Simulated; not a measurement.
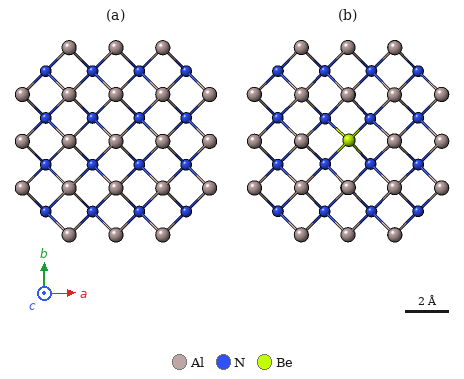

Left: perfect AlN. Right: the same region with one point defect, after relaxing the atoms in a supercell of 64 sites. Style: ball-and-stick. Shown: the atoms within 5.4 Å of one point, in a slice 5.0 Å thick across the line of sight, along the c axis.

All numbers below come from DFT, PBEsol, PAW, plane waves. Set-up: plane-wave cutoff 420 eV; k-point mesh 1 × 1 × 1; mesh shifted by (0.25, 0.25, 0.25); collinear spin. Fermi-Dirac smearing of 0.01 eV. A uniform background neutralises the charged cell. The axes drawn are those of the host's conventional cell.

**Which defect is it?**

An aluminium atom is replaced by beryllium.

The charge state of the cell is +1.

**What does the relaxation do around it?**

In the host the Al atom has 4 N at 1.90 Å; the Be atom ends with 4 N at 1.73 to 1.87 Å. Of the host's atoms, a nitrogen atom moves furthest from its site, by 0.09 Å. The Be atom itself moves 0.07 Å from where it was put. The cell's net moment is 2.00 μB.

Limits of the set-up: the cell is charged, on a uniform background, and energies carry no finite-size correction.

Run time: the PBEsol relaxation behind this (64 atoms in its input) took 3.6 s of wall time on one NVIDIA GB200 GPU, with 8 threads of Arm Neoverse V2. Launch command: `dft run in.yaml --threads 8 --pin off --max-ram 118750MiB --runs-dir r --events-out ev --progress --plain --backend cuda --devices 0, --max-vram 170GiB`. The machine was shared, and the program was a development build.
